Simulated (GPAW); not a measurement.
## PbS (honeycomb monolayer): sheet polarisability

Wanted: the sheet polarisability of PbS (honeycomb monolayer), with cost.

Method: PBE and many-body steps on it, plane waves, in GPAW 26.7.0.

## Step 1: Starting point

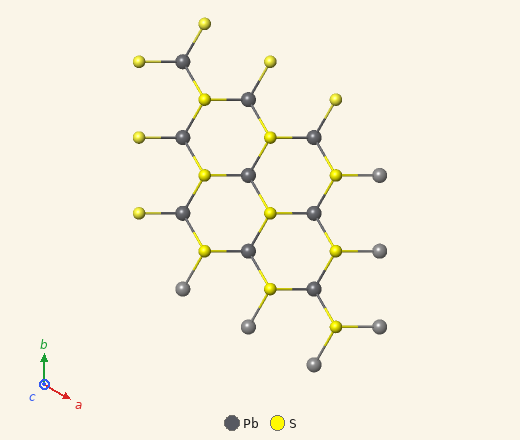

The starting structure, seen from above (lead dark grey, sulfur yellow). 3×3×1 cells are drawn. Some periodic images of atoms are drawn too.

The cell holds 2 atoms: 1 Pb and 1 S. Cell: a = 3.956 Å, b = 3.956 Å, c = 11.400 Å, α = 90.0°, β = 90.0°, γ = 120.0°. Vacuum lies along c.

As a file:

```xyz
2
Lattice="3.9559 0.0000 0.0000 -1.9780 3.4259 0.0000 0.0000 0.0000 11.4000" Properties=species:S:1:pos:R:3
Pb    0.0000    2.2839    4.9805
S     1.9780    1.1420    6.4191
```

The structure was relaxed with PBE. The runs that relaxed it are not among those shown. Spin-orbit coupling is left out unless a step names it.

## Step 2: Empty states on the mesh, 15×15×1 mesh, 205 bands

This step: GPAW 26.7.0; DFT, PBE, plane waves, PAW.

The sums over transitions need many empty states on a uniform mesh; this step solves for them.

run.py reads:

```python
import json
import numpy as np
from gpaw.mpi import world
from gpaw import GPAW

calc = GPAW('gs.gpw').fixed_density(kpts={'size': (15, 15, 1), 'gamma': True},
    nbands=239,
    convergence={'bands': 205},
    txt='nscf.txt')
calc.write('full.gpw', mode='all')
res = {}
kpts = calc.get_ibz_k_points()
res['kpts'] = kpts
res['eigenvalues'] = [calc.get_eigenvalues(kpt=k) for k in range(len(kpts))]
res['n_electrons'] = calc.get_number_of_electrons()

if world.rank == 0:
    with open('result.json', 'w') as f:
        json.dump(res, f, default=lambda x: x.tolist())
```

Run with:

```
$ mpirun -n 4 gpaw python run.py
```

Numbers of over 12 decimals in the logs are rounded to 6 here.

Output:

```text
Diagonalizing LCAO Hamiltonian
Converting LCAO to pw mode
convergence criteria:
- Maximum integral of absolute [eigenst]ate change: 4e-08 eV^2 / valence electron
maximum number of iterations: 100

SCF iterations
|iter     |     time |      energy | eigst |  dens |
|iter:   1|  |             | +4.48 |       |
|iter:   2|  |             | +3.29 |       |
|iter:   3|  |             | +2.20 |       |
[...]
|iter:  15|  |             | -6.61 |       |
|iter:  16|  |             | -7.02 |       |
|iter:  17|  |             | -7.41c|       |
SCF steps: 17
  __  _  _
 | _ |_)|_||  |
 |__||  | ||/\| - 26.7.0

Input parameters:
  mode=PW(ecut=450.000000),
  convergence={'bands': 205},
  gpts=array([20, 20, 56]),
  kpts=MonkhorstPack(size=(15, 15, 1), gamma=True),
  maxiter=100,
  nbands=239,
  occupations=Occupations(name='fermi-dirac', width=0.001, fixmagmom=False),
  parallel={},
  xc=XC(name='PBE')
# Writing to full.gpw (mode='all')
  [... matrices ...]

timing:  # [seconds]
  Total: 0.129  # ━━━━━━━━━━━━━━━━━━━━━━━━━━━━━━━━━━━━━━━━━━━━━━━━━━━━━━━━━━━
```

Run time: 3.3 min. Hardware: 4 MPI ranks of Arm Neoverse V1, shared host; peak memory 1.2 GiB; 13 min of CPU time.

Numbers from this step:

```
gap                                                           : 2.107 eV
k of the valence top                                          : 0.2, -0.0667, 0
k of the conduction bottom                                    : 0, 0, 0
least direct gap                                              : 2.225 eV
k points computed                                             : 27
lowest point of the top converged band, above the valence top : 66.3732 eV
```

On this mesh the gap is 2.107 eV.

## Step 3: RPA response

The response function is computed on a frequency grid, with local fields up to the given cutoff.

This step: linear response, RPA, on PBE, plane waves, PAW.

run.py reads:

```python
import json
import numpy as np
from gpaw.mpi import world
from gpaw.response.df import DielectricFunction

df = DielectricFunction('full.gpw',
    ecut=50,
    nbands=205,
    eta=0.2,
    frequencies={'type': 'nonlinear', 'domega0': 0.05, 'omega2': 10.0},
    intraband=False,
    truncation='2D',
    txt='df.txt')
res = {'optical': {}, 'eels': []}
for d in 'x':
    y0, y = df.get_polarizability(direction=d, xc='RPA', filename=None)
    res['optical'][d] = [y0.real, y0.imag, y.real, y.imag]
res['w'] = df.get_frequencies()
for q_c in [[0.0666666667, 0, 0], [0.2, 0, 0], [0.4666666667, 0, 0], [0.8, 0, 0], [1.2, 0, 0]]:
    res['eels'].append(df.get_eels_spectrum(q_c=q_c, xc='RPA', filename=None))

if world.rank == 0:
    with open('result.json', 'w') as f:
        json.dump(res, f, default=lambda x: x.tolist())
```

Run with:

```
$ mpirun -n 4 gpaw python run.py
```

Output:

```text
Using integrator: PointIntegrator
NonLinearFrequencyDescriptor(from 0.000 to 84.961 eV, 377 points)
Nonperiodic BCs:  [False False  True]
Using integrator: PointIntegrator
NonLinearFrequencyDescriptor(from 0.000 to 84.961 eV, 377 points)
Nonperiodic BCs:  [False False  True]

Calculating chi0 body with:
    Ground state adapter containing:
    Number of spins: 1
    Number of kpoints: 225
    Number of irreducible kpoints: 27
    Number of completely occupied states: 10
    Number of partially occupied states: 10
    Occupied states memory: 3.41796875 M / cpu

    Linear response parametrization:
    q_c: [0.0, 0.0, 0.0]
    Number of frequency points: 377
    Planewave cutoff: 50.0
    Number of bands: 205
    Number of planewaves: 121
    Broadening (eta): 0.2
    comm.size: 4
    kncomm.size: 4
    blockcomm.size: 1

    Memory estimate of potentially large arrays:
        chi0_wGG: 84.223282 M / cpu
Integrating chi0 body.

Symmetries of q_c:
    Direct symmetries (Uq -> q): 6
    Indirect symmetries (TUq -> q): 6
In total 12 allowed symmetries.

  [... matrices ...]
27 groups of equivalent kpoints. 88.0% reduction.

Integral kind: spectral function

Calculating chi0 optical extensions with:
    Ground state adapter containing:
    Number of spins: 1
    Number of kpoints: 225
    Number of irreducible kpoints: 27
    Number of completely occupied states: 10
    Number of partially occupied states: 10
    Occupied states memory: 3.41796875 M / cpu

    Linear response parametrization:
    Number of frequency points: 377
    Planewave cutoff: 50.0
    Number of bands: 205
    Number of planewaves: 121
    Broadening (eta): 0.2
Integrating chi0 head and wings.

Symmetries of q_c:
    Direct symmetries (Uq -> q): 6
    Indirect symmetries (TUq -> q): 6
In total 12 allowed symmetries.

  [... matrices ...]
27 groups of equivalent kpoints. 88.0% reduction.

Integral kind: spectral function wings

Calculating chi0 body with:
    Ground state adapter containing:
    Number of spins: 1
    Number of kpoints: 225
    Number of irreducible kpoints: 27
    Number of completely occupied states: 10
    Number of partially occupied states: 10
    Occupied states memory: 3.41796875 M / cpu

    Linear response parametrization:
    q_c: [0.0666666667, 0.0, 0.0]
    Number of frequency points: 377
    Planewave cutoff: 50.0
    Number of bands: 205
    Number of planewaves: 122
    Broadening (eta): 0.2
    comm.size: 4
    kncomm.size: 4
    blockcomm.size: 1

    Memory estimate of potentially large arrays:
        chi0_wGG: 85.621155 M / cpu
Integrating chi0 body.

Symmetries of q_c:
    Direct symmetries (Uq -> q): 2
    Indirect symmetries (TUq -> q): 0
In total 2 allowed symmetries.

  [... matrices ...]
120 groups of equivalent kpoints. 46.666667% reduction.

Integral kind: spectral function

[... 4 further calls ...]
```

Wall time 1.8 min (4 MPI ranks); peak memory 2.2 GiB; 7.3 min of CPU time.

This step gave:

* static polarisability of the sheet (Å): 2.382
* the same without local fields: 2.864

The static value is 2.38.

The Im polarisability of the sheet has structure finer than the step of the table below, so its rows give means over 2.5 eV, whole bins alone (the curve runs from 0 to 39.8 eV). Peaks (eV: height): xx, no local fields 3.60: 5.53, 4.80: 4.63; xx, local fields 3.60: 4.51, 5.00: 3.53.

RPA, broadening 0.2 eV. The Im polarisability of the sheet by photon energy; means over each step:

```csv
photon energy (eV),"xx, no local fields (Å)","xx, local fields (Å)"
2.5,2.12,1.68
5.0,3.72,3.14
7.5,0.904,0.882
10.0,0.783,0.561
12.5,0.359,0.375
15.0,0.173,0.175
17.5,0.117,0.147
20.0,0.157,0.166
22.5,0.0565,0.101
25.0,0.0515,0.0697
27.5,0.0504,0.0661
30.0,0.0499,0.0559
32.5,0.0427,0.0417
35.0,0.0415,0.0337
37.5,0.0451,0.0348
```

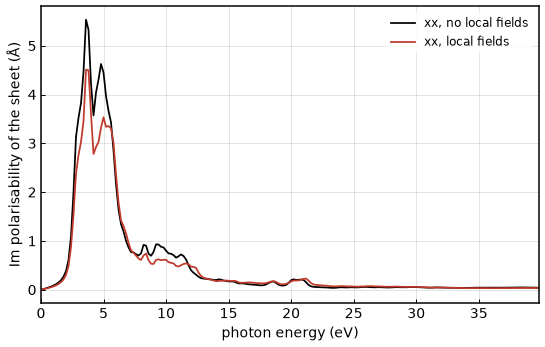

Im polarisability of the sheet against photon energy.

## Step 4: RPA response, local-field cutoff (15×15×1 mesh, 205 bands, screening to 15 eV, broadening 0.2 eV)

Changes to run.py since step 3:

```diff
@@ -6,3 +6,3 @@
 df = DielectricFunction('full.gpw',
-    ecut=50,
+    ecut=15,
     nbands=205,
@@ -18,3 +18,3 @@
 res['w'] = df.get_frequencies()
-for q_c in [[0.0666666667, 0, 0], [0.2, 0, 0], [0.4666666667, 0, 0], [0.8, 0, 0], [1.2, 0, 0]]:
+for q_c in [[0.4666666667, 0, 0]]:
     res['eels'].append(df.get_eels_spectrum(q_c=q_c, xc='RPA', filename=None))
```

Run with:

```
$ mpirun -n 4 gpaw python run.py
```

Output:

```text
Using integrator: PointIntegrator
NonLinearFrequencyDescriptor(from 0.000 to 84.961 eV, 377 points)
Nonperiodic BCs:  [False False  True]
Using integrator: PointIntegrator
NonLinearFrequencyDescriptor(from 0.000 to 84.961 eV, 377 points)
Nonperiodic BCs:  [False False  True]

Calculating chi0 body with:
    Ground state adapter containing:
    Number of spins: 1
    Number of kpoints: 225
    Number of irreducible kpoints: 27
    Number of completely occupied states: 10
    Number of partially occupied states: 10
    Occupied states memory: 3.41796875 M / cpu

    Linear response parametrization:
    q_c: [0.0, 0.0, 0.0]
    Number of frequency points: 377
    Planewave cutoff: 15.0
    Number of bands: 205
    Number of planewaves: 25
    Broadening (eta): 0.2
    comm.size: 4
    kncomm.size: 4
    blockcomm.size: 1

    Memory estimate of potentially large arrays:
        chi0_wGG: 3.595352 M / cpu
Integrating chi0 body.

Symmetries of q_c:
    Direct symmetries (Uq -> q): 6
    Indirect symmetries (TUq -> q): 6
In total 12 allowed symmetries.

  [... matrices ...]
27 groups of equivalent kpoints. 88.0% reduction.

Integral kind: spectral function

Calculating chi0 optical extensions with:
    Ground state adapter containing:
    Number of spins: 1
    Number of kpoints: 225
    Number of irreducible kpoints: 27
    Number of completely occupied states: 10
    Number of partially occupied states: 10
    Occupied states memory: 3.41796875 M / cpu

    Linear response parametrization:
    Number of frequency points: 377
    Planewave cutoff: 15.0
    Number of bands: 205
    Number of planewaves: 25
    Broadening (eta): 0.2
Integrating chi0 head and wings.

Symmetries of q_c:
    Direct symmetries (Uq -> q): 6
    Indirect symmetries (TUq -> q): 6
In total 12 allowed symmetries.

  [... matrices ...]
27 groups of equivalent kpoints. 88.0% reduction.

Integral kind: spectral function wings

Calculating chi0 body with:
    Ground state adapter containing:
    Number of spins: 1
    Number of kpoints: 225
    Number of irreducible kpoints: 27
    Number of completely occupied states: 10
    Number of partially occupied states: 10
    Occupied states memory: 3.41796875 M / cpu

    Linear response parametrization:
    q_c: [0.4666666667, 0.0, 0.0]
    Number of frequency points: 377
    Planewave cutoff: 15.0
    Number of bands: 205
    Number of planewaves: 24
    Broadening (eta): 0.2
    comm.size: 4
    kncomm.size: 4
    blockcomm.size: 1

    Memory estimate of potentially large arrays:
        chi0_wGG: 3.3134765625 M / cpu
Integrating chi0 body.

Symmetries of q_c:
    Direct symmetries (Uq -> q): 2
    Indirect symmetries (TUq -> q): 0
In total 2 allowed symmetries.

  [... matrices ...]
120 groups of equivalent kpoints. 46.666667% reduction.

Integral kind: spectral function
```

Wall time 29 s (4 MPI ranks); peak memory 1.4 GiB.

This step gave:

* static polarisability of the sheet (Å): 2.524
* the same without local fields: 2.864

The static value is 2.52.

The Im polarisability of the sheet has structure finer than the step of the table below, so its rows give means over 2.5 eV, whole bins alone (the curve runs from 0 to 39.8 eV). Peaks (eV: height): xx, no local fields 3.60: 5.53, 4.80: 4.63; xx, local fields 3.60: 4.76, 5.00: 3.75.

RPA, broadening 0.2 eV. The Im polarisability of the sheet by photon energy; means over each step:

```csv
photon energy (eV),"xx, no local fields (Å)","xx, local fields (Å)"
2.5,2.12,1.86
5.0,3.72,3.20
7.5,0.904,0.848
10.0,0.783,0.676
12.5,0.359,0.398
15.0,0.173,0.193
17.5,0.117,0.164
20.0,0.157,0.178
22.5,0.0565,0.0837
25.0,0.0515,0.0627
27.5,0.0504,0.0539
30.0,0.0499,0.0461
32.5,0.0427,0.0384
35.0,0.0415,0.0346
37.5,0.0451,0.0378
```

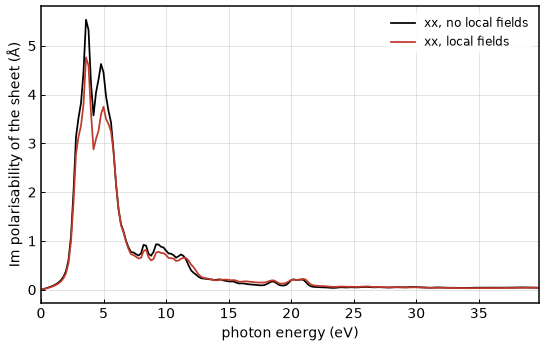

Im polarisability of the sheet, plotted against photon energy.

## Step 5: RPA response, fewer bands (15×15×1 mesh, 15 bands, screening to 50 eV, broadening 0.2 eV)

Changes to run.py since step 4:

```diff
@@ -6,4 +6,4 @@
 df = DielectricFunction('full.gpw',
-    ecut=15,
-    nbands=205,
+    ecut=50,
+    nbands=15,
     eta=0.2,
@@ -18,3 +18,3 @@
 res['w'] = df.get_frequencies()
-for q_c in [[0.4666666667, 0, 0]]:
+for q_c in []:
     res['eels'].append(df.get_eels_spectrum(q_c=q_c, xc='RPA', filename=None))
```

Run with:

```
$ mpirun -n 4 gpaw python run.py
```

Output:

```text
Using integrator: PointIntegrator
NonLinearFrequencyDescriptor(from 0.000 to 24.460 eV, 244 points)
Nonperiodic BCs:  [False False  True]
Using integrator: PointIntegrator
NonLinearFrequencyDescriptor(from 0.000 to 24.460 eV, 244 points)
Nonperiodic BCs:  [False False  True]

Calculating chi0 body with:
    Ground state adapter containing:
    Number of spins: 1
    Number of kpoints: 225
    Number of irreducible kpoints: 27
    Number of completely occupied states: 10
    Number of partially occupied states: 10
    Occupied states memory: 3.41796875 M / cpu

    Linear response parametrization:
    q_c: [0.0, 0.0, 0.0]
    Number of frequency points: 244
    Planewave cutoff: 50.0
    Number of bands: 15
    Number of planewaves: 121
    Broadening (eta): 0.2
    comm.size: 4
    kncomm.size: 4
    blockcomm.size: 1

    Memory estimate of potentially large arrays:
        chi0_wGG: 54.510559 M / cpu
Integrating chi0 body.

Symmetries of q_c:
    Direct symmetries (Uq -> q): 6
    Indirect symmetries (TUq -> q): 6
In total 12 allowed symmetries.

  [... matrices ...]
27 groups of equivalent kpoints. 88.0% reduction.

Integral kind: spectral function

Calculating chi0 optical extensions with:
    Ground state adapter containing:
    Number of spins: 1
    Number of kpoints: 225
    Number of irreducible kpoints: 27
    Number of completely occupied states: 10
    Number of partially occupied states: 10
    Occupied states memory: 3.41796875 M / cpu

    Linear response parametrization:
    Number of frequency points: 244
    Planewave cutoff: 50.0
    Number of bands: 15
    Number of planewaves: 121
    Broadening (eta): 0.2
Integrating chi0 head and wings.

Symmetries of q_c:
    Direct symmetries (Uq -> q): 6
    Indirect symmetries (TUq -> q): 6
In total 12 allowed symmetries.

  [... matrices ...]
27 groups of equivalent kpoints. 88.0% reduction.

Integral kind: spectral function wings
```

Elapsed: 4.6 s, on 4 MPI ranks; peak memory 1.3 GiB; 18 s of CPU time.

This step gave:

- static polarisability of the sheet (Å): 2.278
- the same without local fields: 2.667

## Step 6: RPA response, scissors (15×15×1 mesh, 205 bands, screening to 50 eV, broadening 0.2 eV)

Changes to run.py since step 5:

```diff
@@ -7,3 +7,3 @@
     ecut=50,
-    nbands=15,
+    nbands=205,
     eta=0.2,
@@ -12,2 +12,3 @@
     truncation='2D',
+    eshift=1.5,
     txt='df.txt')
```

Run with:

```
$ mpirun -n 4 gpaw python run.py
```

Output:

```text
Using integrator: PointIntegrator
NonLinearFrequencyDescriptor(from 0.000 to 84.961 eV, 377 points)
Nonperiodic BCs:  [False False  True]
Using integrator: PointIntegrator
NonLinearFrequencyDescriptor(from 0.000 to 84.961 eV, 377 points)
Nonperiodic BCs:  [False False  True]

Calculating chi0 body with:
    Ground state adapter containing:
    Number of spins: 1
    Number of kpoints: 225
    Number of irreducible kpoints: 27
    Number of completely occupied states: 10
    Number of partially occupied states: 10
    Occupied states memory: 3.41796875 M / cpu

[...]
Ground state adapter containing:
    Number of spins: 1
    Number of kpoints: 225
    Number of irreducible kpoints: 27
    Number of completely occupied states: 10
    Number of partially occupied states: 10
    Occupied states memory: 3.41796875 M / cpu

    Linear response parametrization:
    Number of frequency points: 377
    Planewave cutoff: 50.0
    Number of bands: 205
    Number of planewaves: 121
    Broadening (eta): 0.2
Integrating chi0 head and wings.

Symmetries of q_c:
    Direct symmetries (Uq -> q): 6
    Indirect symmetries (TUq -> q): 6
In total 12 allowed symmetries.

  [... matrices ...]
27 groups of equivalent kpoints. 88.0% reduction.

Integral kind: spectral function wings
```

Elapsed: 14 s, on 4 MPI ranks; peak memory 2 GiB; 54 s of CPU time.

Numbers from this step:

- static polarisability of the sheet (Å): 1.806
- the same without local fields: 2.128

The static value is 1.81.

## Step 7: RPA response, unknown integration mode (15×15×1 mesh, 205 bands, screening to 30 eV, broadening 0.2 eV)

Changes to run.py since step 6:

```diff
@@ -6,3 +6,3 @@
 df = DielectricFunction('full.gpw',
-    ecut=50,
+    ecut=30,
     nbands=205,
@@ -12,3 +12,3 @@
     truncation='2D',
-    eshift=1.5,
+    integrationmode='gaussian',
     txt='df.txt')
```

Run with:

```
$ mpirun -n 4 gpaw python run.py
```

Output:

```text

--- the script ended with ---
ValueError: Integration mode "gaussian" not implemented.
```

Elapsed: 12 s, on 4 MPI ranks; peak memory 0.61 GiB.

The run stopped with an error after 12 s.

The program's words: ValueError: Integration mode "gaussian" not implemented.

The fault put into this input: unknown integration mode.

## Step 8: The runs together

Times are wall times on 4 MPI ranks of Arm Neoverse V1, shared host, good to a factor of about two.

The polarisability of a sheet is α = (ε − 1) L / 4π, with L the height of the cell, and does not depend on L.

```csv
run,static polarisability (Å),without local fields,time
RPA response,2.38,2.86,1.8 min
"RPA response, local-field cutoff (15×15×1 mesh, 205 bands, screening to 15 eV, broadening 0.2 eV)",2.52,2.86,29 s
"RPA response, fewer bands (15×15×1 mesh, 15 bands, screening to 50 eV, broadening 0.2 eV)",2.28,2.67,4.6 s
"RPA response, scissors (15×15×1 mesh, 205 bands, screening to 50 eV, broadening 0.2 eV)",1.81,2.13,14 s
```

## Step 9: Summary of results

```
RPA response                                                                                      : static polarisability (Å) 2.38
RPA response, local-field cutoff (15×15×1 mesh, 205 bands, screening to 15 eV, broadening 0.2 eV) : static polarisability (Å) 2.52
RPA response, fewer bands (15×15×1 mesh, 15 bands, screening to 50 eV, broadening 0.2 eV)         : static polarisability (Å) 2.28
RPA response, scissors (15×15×1 mesh, 205 bands, screening to 50 eV, broadening 0.2 eV)           : static polarisability (Å) 1.81
```

In the optical limit the electronic static polarisability (Å) is 2.38, against 2.86 without local fields. RPA response, local-field cutoff (15×15×1 mesh, 205 bands, screening to 15 eV, broadening 0.2 eV): static polarisability (Å) = 2.52. RPA response, fewer bands (15×15×1 mesh, 15 bands, screening to 50 eV, broadening 0.2 eV): static polarisability (Å) = 2.28. RPA response, scissors (15×15×1 mesh, 205 bands, screening to 50 eV, broadening 0.2 eV): static polarisability (Å) = 1.81. ε(0) converges slowly with a Γ-centred mesh, and this one is not shown settled. Unless a shift is named, the levels are those of the density functional, and only a kernel with a long-range part can bind an exciton.

[Paths, hosts, dates, memory and timing lines, banners, echoed tables and standing remarks are left out of the program output.]

[Logs are printed without paths, hosts, clocks, repeated set-up lines and the standing remarks that a program may print on its own settings, such as how far it seeks lower states.]

[Runs of the session that timed out or met a known fault of the program may be left out.]

[Hosts, paths, dates, database ids (printed as entryN), source tags and the programs' standing remarks are cut or masked in the printed files.]
